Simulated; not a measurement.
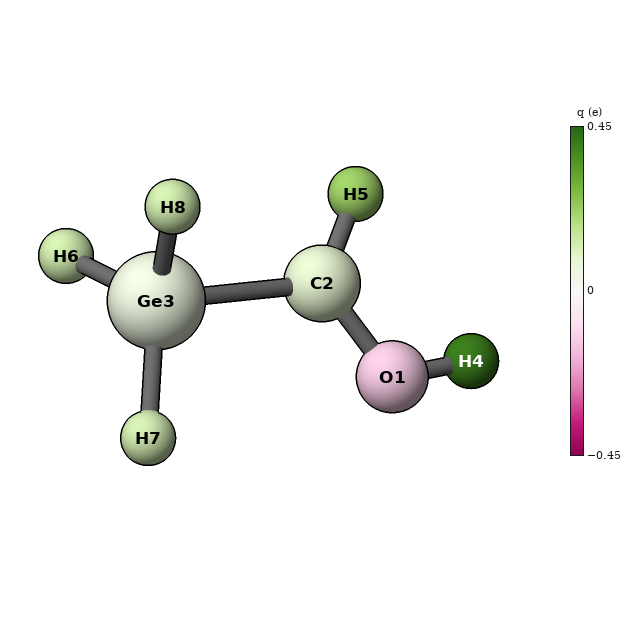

Atoms are coloured by their Mulliken charges. Charge +1, singlet. Computed geometry: PBE0-D4/def2-TZVP optimisation. No frequency run is at hand to confirm it as a minimum. Level of theory: RKS PBE0-D4/def2-TZVP.

Give the Mulliken charges atom by atom.

```json
{"atom": "O1", "value (e)": "−0.13"}
{"atom": "C2", "value (e)": "0.08"}
{"atom": "Ge3", "value (e)": "0.05"}
{"atom": "H4", "value (e)": "0.40"}
{"atom": "H5", "value (e)": "0.22"}
{"atom": "H6", "value (e)": "0.13"}
{"atom": "H7", "value (e)": "0.12"}
{"atom": "H8", "value (e)": "0.13"}
```

Mulliken values depend strongly on the basis set and can even reverse the polarity of a bond.

The PBE0-D4/def2-TZVP run behind this (8 atoms in its input) took 21 s (wall time) on 2 threads of Arm Neoverse V1. The host was shared with other jobs. The program was a development build.
